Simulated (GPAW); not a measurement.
# Screening of a field by 1T-HgI2 monolayer

How does 1T-HgI2 monolayer screen a perpendicular field?

Main program and level: GPAW 26.7.0; GPAW, PAW setups; layer in a repeated cell with vacuum, relaxation of atoms and in-plane cell, in the first sound run; inputs show where later runs differ.

**1. Starting point**

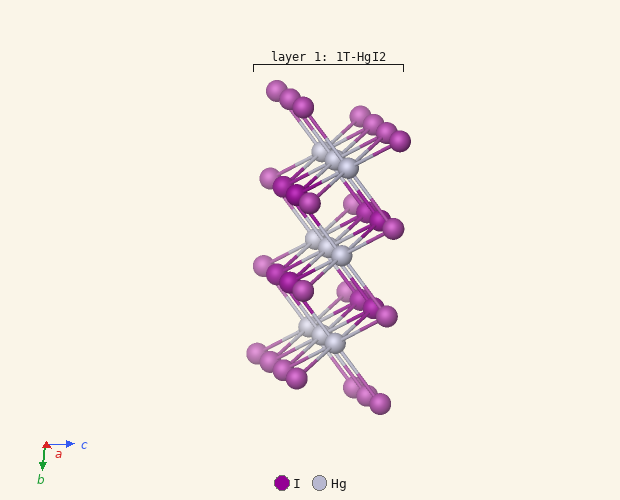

The starting structure, seen from the side, with the c axis across the page (iodine purple, mercury light grey). 2×2×1 cells are drawn. Some periodic images of atoms are drawn too.

The cell holds 3 atoms: 2 I and 1 Hg. Its edges and angles: a = 3.708 Å, b = 3.708 Å, c = 21.171 Å, α = 90.0°, β = 90.0°, γ = 120.0°. Vacuum lies along c.

Coordinates:

```cif
data_structure
_symmetry_space_group_name_H-M 'P 1'
_symmetry_Int_Tables_number 1
_cell_length_a 3.7080
_cell_length_b 3.7080
_cell_length_c 21.1711
_cell_angle_alpha 90.000
_cell_angle_beta 90.000
_cell_angle_gamma 120.000
_cell_volume 252.08
loop_
_atom_site_label
_atom_site_type_symbol
_atom_site_fract_x
_atom_site_fract_y
_atom_site_fract_z
_atom_site_occupancy
I1 I 0.66667 0.33333 0.42511 1
Hg2 Hg 0.00000 0.00000 0.50000 1
I3 I 0.33333 0.66667 0.57489 1
```

**2. Relaxing the atoms**

Forces are removed first; all later runs use this geometry.

The input, run.py:

```python
import json
import numpy as np
from ase import Atoms
from ase.filters import FrechetCellFilter
from ase.optimize import BFGS
from gpaw import GPAW, PW

slab = Atoms(
    ['I', 'Hg', 'I'],
    positions=[
        [1.85398, 1.07040, 9.00000],
        [0.00000, 0.00000, 10.58553],
        [-0.00000, 2.14079, 12.17105]],
    cell=[[3.70796, 0.0, 0.0], [-1.85398, 3.21119, 0.0], [0.0, 0.0, 21.1711]],
    pbc=[True, True, True])

slab.calc = GPAW(mode=PW(600), xc='PBE', kpts={'size': (9, 9, 1), 'gamma': True},
                 occupations={'name': 'fermi-dirac', 'width': 0.05}, nbands='160%',
                 convergence={'density': 1e-05}, maxiter=200,
                 symmetry={'tolerance': 1e-3}, txt='slab.txt')
result = {}
# The in-plane cell is free; stress needs a cell that repeats along all three vectors
path = []
opt = BFGS(FrechetCellFilter(slab, mask=[1, 1, 0, 0, 0, 1]), maxstep=0.2)
opt.attach(lambda: path.append((slab.get_potential_energy(), slab.positions.tolist(), slab.get_forces().tolist())))
result['relaxed'] = bool(opt.run(fmax=0.02, steps=45))
result['path'] = path
result['cell'] = slab.cell.tolist()
print('in-plane lattice', slab.cell.cellpar().round(4)[[0, 1, 5]])
energy = slab.get_potential_energy()
fermi = slab.calc.get_fermi_level()
v = slab.calc.get_electrostatic_potential().mean((0, 1)) - fermi
n = slab.calc.get_pseudo_density().mean((0, 1))
L = slab.cell[2, 2]
z = np.arange(len(v)) * L / len(v)
low, high = slab.positions[:, 2].min(), slab.positions[:, 2].max()
below, above = np.interp([low - 6.8, high + 6.8], z, v)
slopes = [np.interp(x, z, np.gradient(v, z)) for x in (low - 6.8, high + 6.8)]
eps = np.array([[slab.calc.get_eigenvalues(k, s) for k in range(len(slab.calc.get_ibz_k_points()))]
                for s in range(slab.calc.get_number_of_spins())]) - fermi
top, bottom = eps[eps < 0].max(), eps[eps > 0].min()
dipole = slab.get_dipole_moment()[2]
print(f'energy {energy:.4f} eV, Fermi level {fermi:.4f} eV, dipole {dipole:.5f} e A')
print(f'potential 6.8 A off the faces, from the Fermi level: lower {below:.4f} eV, upper {above:.4f} eV')
print(f'slope of the potential there: lower {slopes[0]:.5f}, upper {slopes[1]:.5f} eV/A')
print(f'nearest levels on the mesh: {top:.4f} and {bottom:.4f} eV')
print('magnetic moment', round(slab.get_magnetic_moment(), 3))
result.update(energy=energy, fermi=fermi, dipole=dipole, below=below, above=above, slopes=slopes, edges=[top, bottom],
              z=z.tolist(), v=v.tolist(), n=n.tolist(), positions=slab.positions.tolist(),
              forces=slab.get_forces(apply_constraint=False).tolist(), moments=slab.get_magnetic_moments().tolist())
json.dump(result, open('result.json', 'w'))
```

The run is started by

```console
OMP_NUM_THREADS=1 OPENBLAS_NUM_THREADS=1 python run.py
```

What it wrote:

```text
Step          Energy          fmax
BFGS:    0       -1.664782        6.000328
BFGS:    1       -3.049431        4.035442
BFGS:    2       -4.360589        1.525051
BFGS:    3       -4.595676        0.671825
BFGS:    4       -4.642036        0.280200
BFGS:    5       -4.648404        0.265202
BFGS:    6       -4.653676        0.295229
BFGS:    7       -4.665241        0.304007
BFGS:    8       -4.680239        0.244780
BFGS:    9       -4.692321        0.115723
BFGS:   10       -4.695729        0.040492
BFGS:   11       -4.696014        0.005642
in-plane lattice [  4.3884   4.3884 120.    ]
energy -4.6960 eV, Fermi level -2.6279 eV, dipole -0.00045 e A
potential 6.8 A off the faces, from the Fermi level: lower 5.4552 eV, upper 5.4565 eV
slope of the potential there: lower -0.00035, upper -0.00029 eV/A
nearest levels on the mesh: -0.7877 and 0.7751 eV
magnetic moment 0.0
```

Run time: 8.4 min. Hardware: 1 thread of AMD EPYC 7R13 (Zen 3), shared host; peak memory 0.58 GiB.

This step gave:

- dipole along the normal: -4.52e-4 e·Å
- levels nearest the Fermi level on the mesh: -0.7877, 0.7751 eV from the Fermi level

Electrostatic potential energy of an electron (without an applied field's), less the Fermi level, planar mean against z:

| z (Å) | electrostatic potential energy of an electron (without an applied field's), less the Fermi level, planar mean (eV) |
| --- | --- |
| 0 | 5.46 |
| 2 | 5.46 |
| 4 | 5.45 |
| 6 | 5.44 |
| 8 | 1.58 |
| 10 | -2.66 |
| 12 | -8.33 |
| 14 | 5.10 |
| 16 | 5.46 |
| 18 | 5.46 |
| 20 | 5.46 |

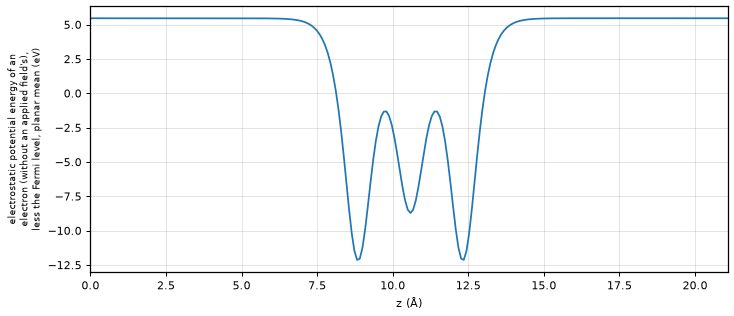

Electrostatic potential energy of an electron (without an applied field's), less the Fermi level, planar mean against z.

The pseudo valence density, planar mean oscillates, so the rows of the table below give means over windows of 2 Å about each position, cut where the curve ends. Its maxima inside the range that stand out by 2 % of the span (Å: e/Å³): 8.3: 0.226, 10.6: 1.16, 12.9: 0.226. Its minima: 8.8: 0.113, 12.3: 0.113.

The pseudo valence density, planar mean by z; means over each step:

| z (Å) | pseudo valence density, planar mean (e/Å³) |
| --- | --- |
| 4 | 5.1e-6 |
| 6 | 0.00181 |
| 8 | 0.116 |
| 10 | 0.548 |
| 12 | 0.248 |
| 14 | 0.0450 |
| 16 | 1.5e-4 |
| 18 | 0 |

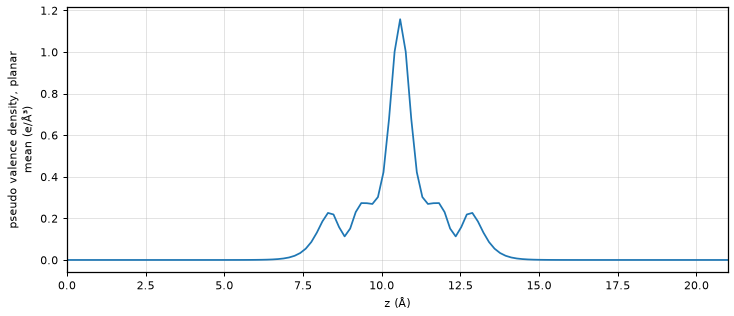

Pseudo valence density, planar mean against z.

The relaxation lowered the energy of the cell by 3.03 eV (energies extrapolated to zero smearing; the optimiser's log prints free energies). The largest force left on a free atom is 0.0016 eV/Å.

**3. Plane waves, PBE**

With the geometry fixed, the planar mean of the potential gives the vacuum level on each side.

This step: GPAW, PAW setups; slab in vacuum (GPAW 26.7.0).

The cell differs from the one that the last finished run ended in (c 21.171 → 21.480 Å).

Changes to run.py since step 2:

```diff
@@ -3,4 +3,2 @@
 from ase import Atoms
-from ase.filters import FrechetCellFilter
-from ase.optimize import BFGS
 from gpaw import GPAW, PW
@@ -10,21 +8,14 @@
     positions=[
-        [1.85398, 1.07040, 9.00000],
-        [0.00000, 0.00000, 10.58553],
-        [-0.00000, 2.14079, 12.17105]],
-    cell=[[3.70796, 0.0, 0.0], [-1.85398, 3.21119, 0.0], [0.0, 0.0, 21.1711]],
-    pbc=[True, True, True])
+        [2.19421, 1.26683, 9.00000],
+        [0.00000, -0.00000, 10.73992],
+        [-0.00000, 2.53365, 12.47983]],
+    cell=[[4.38842, -0.0, 0.0], [-2.19421, 3.80049, 0.0], [0.0, 0.0, 21.4798]],
+    pbc=[True, True, False])
 
-slab.calc = GPAW(mode=PW(600), xc='PBE', kpts={'size': (9, 9, 1), 'gamma': True},
+slab.calc = GPAW(mode=PW(400), xc='PBE', kpts={'size': (9, 9, 1), 'gamma': True},
                  occupations={'name': 'fermi-dirac', 'width': 0.05}, nbands='160%',
                  convergence={'density': 1e-05}, maxiter=200,
+                 poissonsolver={'dipolelayer': 'xy'},
                  symmetry={'tolerance': 1e-3}, txt='slab.txt')
 result = {}
-# The in-plane cell is free; stress needs a cell that repeats along all three vectors
-path = []
-opt = BFGS(FrechetCellFilter(slab, mask=[1, 1, 0, 0, 0, 1]), maxstep=0.2)
-opt.attach(lambda: path.append((slab.get_potential_energy(), slab.positions.tolist(), slab.get_forces().tolist())))
-result['relaxed'] = bool(opt.run(fmax=0.02, steps=45))
-result['path'] = path
-result['cell'] = slab.cell.tolist()
-print('in-plane lattice', slab.cell.cellpar().round(4)[[0, 1, 5]])
 energy = slab.get_potential_energy()
```

What it wrote:

```text
energy -4.6397 eV, Fermi level -2.6701 eV, dipole 0.00057 e A
potential 6.8 A off the faces, from the Fermi level: lower 5.4598 eV, upper 5.4551 eV
slope of the potential there: lower -0.00005, upper 0.00005 eV/A
nearest levels on the mesh: -0.7864 and 0.7739 eV
magnetic moment 0.0
```

Wall time 44 s (1 thread); peak memory 0.24 GiB.

Numbers from this step:

```
dipole along the normal                    : 5.74e-4 e·Å
levels nearest the Fermi level on the mesh : -0.7864, 0.7739 eV from the Fermi level
upper work function                        : 5.455 eV
lower work function                        : 5.460 eV
upper ionisation energy                    : 6.242 eV
```

The electrostatic potential energy of an electron (without an applied field's), less the Fermi level, planar mean by z:

| z (Å) | electrostatic potential energy of an electron (without an applied field's), less the Fermi level, planar mean (eV) |
| --- | --- |
| 0 | 5.46 |
| 1 | 5.46 |
| 2 | 5.46 |
| 3 | 5.46 |
| 4 | 5.46 |
| 5 | 5.46 |
| 6 | 5.45 |
| 7 | 5.32 |
| 8 | 2.93 |
| 9 | -12.1 |
| 10 | -1.52 |
| 11 | -6.84 |
| 12 | -5.38 |
| 13 | -3.44 |
| 14 | 4.90 |
| 15 | 5.43 |
| 16 | 5.45 |
| 17 | 5.45 |
| 18 | 5.46 |
| 19 | 5.46 |
| 20 | 5.46 |
| 21 | 5.46 |

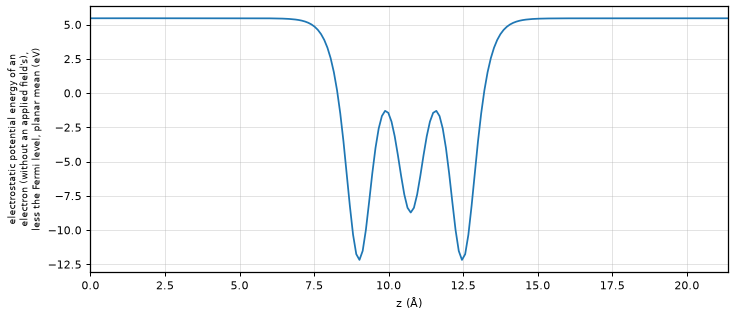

Electrostatic potential energy of an electron (without an applied field's), less the Fermi level, planar mean, plotted against z.

The pseudo valence density, planar mean oscillates, so the rows of the table below give means over windows of 1 Å about each position, cut where the curve ends. Its maxima inside the range that stand out by 2 % of the span (Å: e/Å³): 8.6: 0.225, 10.7: 1.16, 12.9: 0.225. Its minima: 9.0: 0.115, 12.5: 0.115.

Table of pseudo valence density, planar mean by z; means over each step:

| z (Å) | pseudo valence density, planar mean (e/Å³) |
| --- | --- |
| 5 | 2.7e-5 |
| 6 | 5.1e-4 |
| 7 | 0.00939 |
| 8 | 0.118 |
| 9 | 0.185 |
| 10 | 0.404 |
| 11 | 0.758 |
| 12 | 0.234 |
| 13 | 0.173 |
| 14 | 0.0366 |
| 15 | 0.00212 |
| 16 | 1.1e-4 |

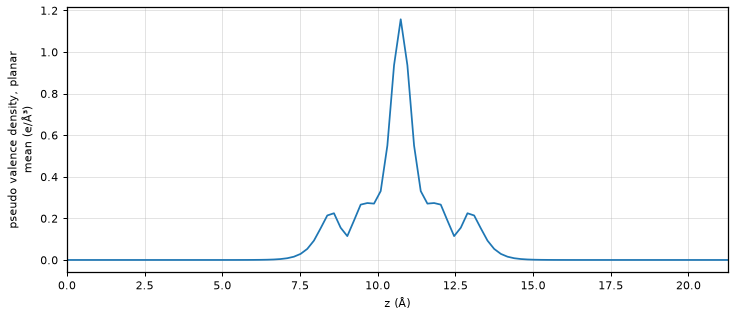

Pseudo valence density, planar mean against z.

The layer is gapped, so the Fermi level lies somewhere inside the gap, set by smearing and numerics, and these work functions are no property of the material; the band edges below the vacuum level are. The potential is flat to 5.4e-5 eV/Å where it is read, so the vacuum is wide enough.

**4. Field on**

A uniform field along the normal polarises the slab; the atoms stay fixed, so this is the electronic response alone.

Changes to run.py since step 3:

```diff
@@ -4,2 +4,3 @@
 from gpaw import GPAW, PW
+from gpaw.external import ConstantElectricField
 
@@ -18,2 +19,3 @@
                  poissonsolver={'dipolelayer': 'xy'},
+                 external=ConstantElectricField(-0.2, [0, 0, 1]),
                  symmetry={'tolerance': 1e-3}, txt='slab.txt')
```

What it wrote:

```text
energy -4.6499 eV, Fermi level -2.6714 eV, dipole -0.10214 e A
potential 6.8 A off the faces, from the Fermi level: lower 4.9056 eV, upper 6.0138 eV
slope of the potential there: lower -0.00006, upper 0.00006 eV/A
nearest levels on the mesh: -0.7855 and 0.7731 eV
magnetic moment 0.0
```

It took 3.2 min on 1 thread; peak memory 0.38 GiB.

Numbers from this step:

```
dipole along the normal                                         : -0.1021 e·Å
levels nearest the Fermi level on the mesh                      : -0.7855, 0.7731 eV from the Fermi level
potential below the slab, the applied field's own ramp left out : 4.906 eV from the Fermi level
potential above the slab, the applied field's own ramp left out : 6.014 eV from the Fermi level
```

Electrostatic potential energy of an electron (without an applied field's), less the Fermi level, planar mean against z:

| z (Å) | electrostatic potential energy of an electron (without an applied field's), less the Fermi level, planar mean (eV) |
| --- | --- |
| 0 | 5.46 |
| 1 | 4.91 |
| 2 | 4.91 |
| 3 | 4.91 |
| 4 | 4.91 |
| 5 | 4.91 |
| 6 | 4.90 |
| 7 | 4.78 |
| 8 | 2.45 |
| 9 | -12.4 |
| 10 | -1.65 |
| 11 | -6.79 |
| 12 | -5.15 |
| 13 | -3.03 |
| 14 | 5.42 |
| 15 | 5.98 |
| 16 | 6.01 |
| 17 | 6.01 |
| 18 | 6.01 |
| 19 | 6.01 |
| 20 | 6.01 |
| 21 | 6.01 |

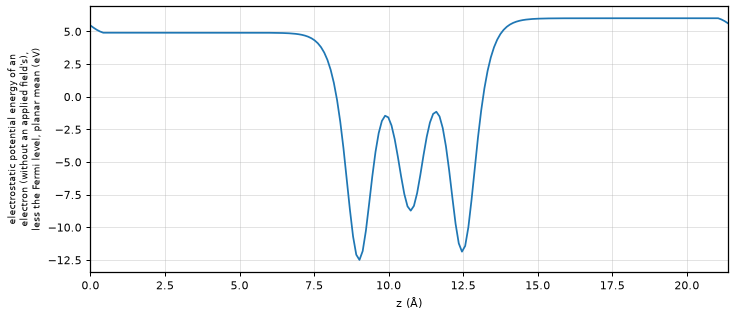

Electrostatic potential energy of an electron (without an applied field's), less the Fermi level, planar mean, plotted against z.

Force by atom:

| atom | x (eV/Å) | y (eV/Å) | z (eV/Å) | size |
| --- | --- | --- | --- | --- |
| I1 | 0.0000 | 0.0000 | 0.0297 | 0.0297 |
| Hg2 | 0.0000 | 0.0000 | -0.0690 | 0.0690 |
| I3 | 0.0000 | 0.0000 | 0.0391 | 0.0391 |

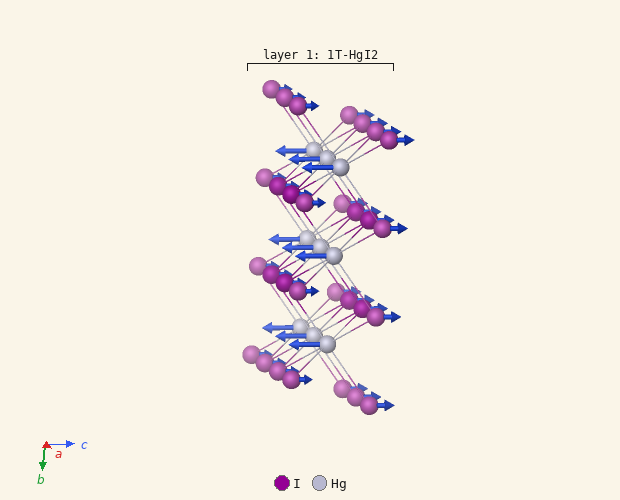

Force as arrows, the longest 0.0690 eV/Å. 2×2×1 cells are drawn. Some periodic images of atoms are drawn too.

The dipole is now -0.102 e Å, against 5.7e-4 in the run without a field.

**5. In a field**

Changes to run.py since step 4:

```diff
@@ -19,3 +19,3 @@
                  poissonsolver={'dipolelayer': 'xy'},
-                 external=ConstantElectricField(-0.2, [0, 0, 1]),
+                 external=ConstantElectricField(-0.1, [0, 0, 1]),
                  symmetry={'tolerance': 1e-3}, txt='slab.txt')
```

What it wrote:

```text
energy -4.6423 eV, Fermi level -2.6704 eV, dipole -0.05106 e A
potential 6.8 A off the faces, from the Fermi level: lower 5.1811 eV, upper 5.7351 eV
slope of the potential there: lower -0.00006, upper 0.00006 eV/A
nearest levels on the mesh: -0.7862 and 0.7737 eV
magnetic moment 0.0
```

It took 3.3 min on 1 thread; peak memory 0.38 GiB.

This step gave:

| Item | Value |
| --- | --- |
| dipole along the normal | -0.05106 e·Å |
| levels nearest the Fermi level on the mesh | -0.7862, 0.7737 eV from the Fermi level |
| potential below the slab, the applied field's own ramp left out | 5.181 eV from the Fermi level |
| potential above the slab, the applied field's own ramp left out | 5.735 eV from the Fermi level |

The electrostatic potential energy of an electron (without an applied field's), less the Fermi level, planar mean by z:

| z (Å) | electrostatic potential energy of an electron (without an applied field's), less the Fermi level, planar mean (eV) |
| --- | --- |
| 0 | 5.46 |
| 2 | 5.18 |
| 4 | 5.18 |
| 6 | 5.17 |
| 8 | 2.69 |
| 10 | -1.58 |
| 12 | -5.26 |
| 14 | 5.16 |
| 16 | 5.73 |
| 18 | 5.74 |
| 20 | 5.74 |

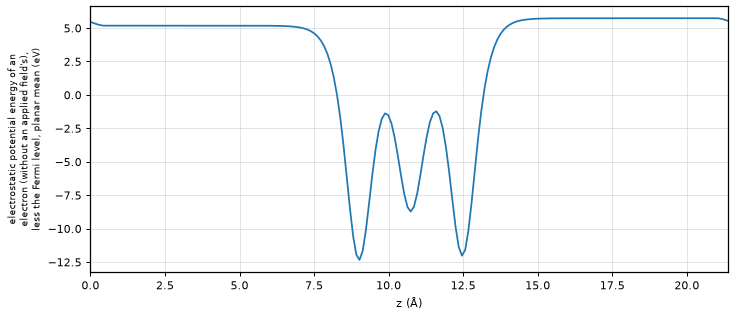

Electrostatic potential energy of an electron (without an applied field's), less the Fermi level, planar mean against z.

The dipole is now -0.0511 e Å, against 5.7e-4 in the run without a field.

**6. Field on**

Changes to run.py since step 5:

```diff
@@ -19,3 +19,3 @@
                  poissonsolver={'dipolelayer': 'xy'},
-                 external=ConstantElectricField(-0.1, [0, 0, 1]),
+                 external=ConstantElectricField(-0.05, [0, 0, 1]),
                  symmetry={'tolerance': 1e-3}, txt='slab.txt')
```

What it wrote:

```text
energy -4.6404 eV, Fermi level -2.6702 eV, dipole -0.02553 e A
potential 6.8 A off the faces, from the Fermi level: lower 5.3192 eV, upper 5.5962 eV
slope of the potential there: lower -0.00006, upper 0.00006 eV/A
nearest levels on the mesh: -0.7864 and 0.7738 eV
magnetic moment 0.0
```

It took 2.6 min on 1 thread; peak memory 0.37 GiB.

The electrostatic potential energy of an electron (without an applied field's), less the Fermi level, planar mean by z:

| z (Å) | electrostatic potential energy of an electron (without an applied field's), less the Fermi level, planar mean (eV) |
| --- | --- |
| 0 | 5.46 |
| 2 | 5.32 |
| 4 | 5.32 |
| 6 | 5.31 |
| 8 | 2.81 |
| 10 | -1.55 |
| 12 | -5.32 |
| 14 | 5.03 |
| 16 | 5.59 |
| 18 | 5.60 |
| 20 | 5.60 |

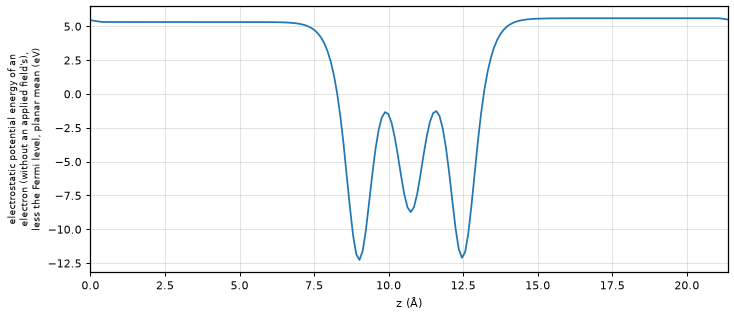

Electrostatic potential energy of an electron (without an applied field's), less the Fermi level, planar mean against z.

**7. Field on**

Changes to run.py since step 6:

```diff
@@ -19,3 +19,3 @@
                  poissonsolver={'dipolelayer': 'xy'},
-                 external=ConstantElectricField(-0.05, [0, 0, 1]),
+                 external=ConstantElectricField(0.05, [0, 0, 1]),
                  symmetry={'tolerance': 1e-3}, txt='slab.txt')
```

What it wrote:

```text
energy -4.6404 eV, Fermi level -2.6702 eV, dipole 0.02553 e A
potential 6.8 A off the faces, from the Fermi level: lower 5.5962 eV, upper 5.3192 eV
slope of the potential there: lower -0.00006, upper 0.00006 eV/A
nearest levels on the mesh: -0.7864 and 0.7738 eV
magnetic moment 0.0
```

Wall time 2.7 min (1 thread); peak memory 0.37 GiB.

**8. Field on**

Changes to run.py since step 7:

```diff
@@ -19,3 +19,3 @@
                  poissonsolver={'dipolelayer': 'xy'},
-                 external=ConstantElectricField(0.05, [0, 0, 1]),
+                 external=ConstantElectricField(0.1, [0, 0, 1]),
                  symmetry={'tolerance': 1e-3}, txt='slab.txt')
```

What it wrote:

```text
energy -4.6423 eV, Fermi level -2.6704 eV, dipole 0.05107 e A
potential 6.8 A off the faces, from the Fermi level: lower 5.7351 eV, upper 5.1810 eV
slope of the potential there: lower -0.00006, upper 0.00006 eV/A
nearest levels on the mesh: -0.7862 and 0.7737 eV
magnetic moment 0.0
```

Run time: 3.1 min. Hardware: 1 thread; peak memory 0.38 GiB.

The dipole is now 0.0511 e Å, against 5.7e-4 in the run without a field.

(Part 1 of 2 ends here.)

[Logs are printed without paths, hosts, clocks, repeated set-up lines and the standing remarks that a program may print on its own settings, such as how far it seeks lower states.]

[Hosts, paths, dates, database ids (printed as entryN), source tags and the programs' standing remarks are cut or masked in the printed files.]
